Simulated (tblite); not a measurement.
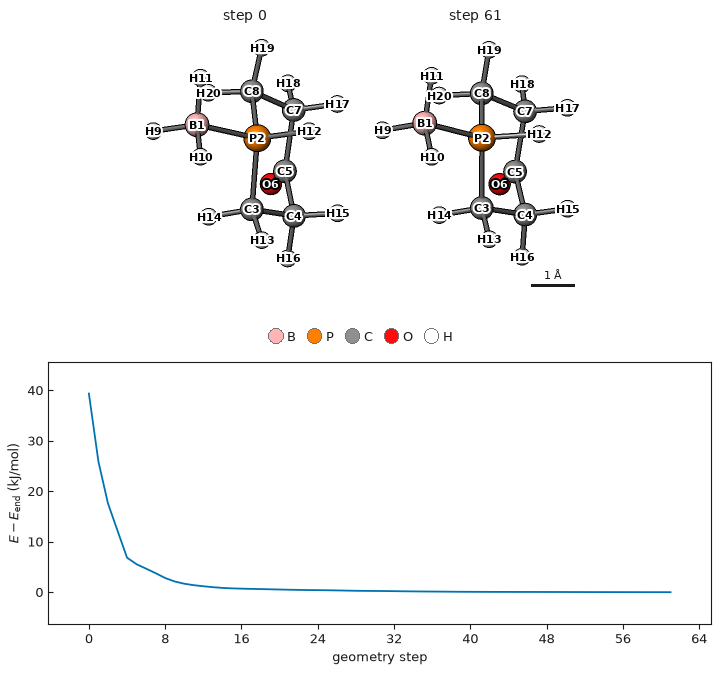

First and last geometry of a relaxation of C5H12BOP, with the history of the run. The picture is a ball-and-stick view, seen from a free direction.

The calculation used tblite, GFN2-xTB geometry optimisation, gas phase. 

### Read the history and describe the run.

It converged. The largest move after the best rigid fit is that of H12, 0.27 Å. Largest moves by element: H 0.27 Å, B 0.14 Å, P 0.13 Å, C 0.05 Å, O 0.04 Å. Among the contacts that change: C4–H16 1.126 → 1.092 Å, P2–C8 1.823 → 1.837 Å, C7–H17 1.105 → 1.092 Å, C5–O6 1.215 → 1.203 Å. Bond angles that change, for instance: C3–P2–H12 109.9° → 99.0°, B1–P2–H12 110.9° → 121.6°, B1–P2–C3 109.8° → 116.5°. The energy falls by 39.4 kJ/mol in 61 geometry steps. The run took 0.4 s on 1 thread of Arm Neoverse V2 (shared host).
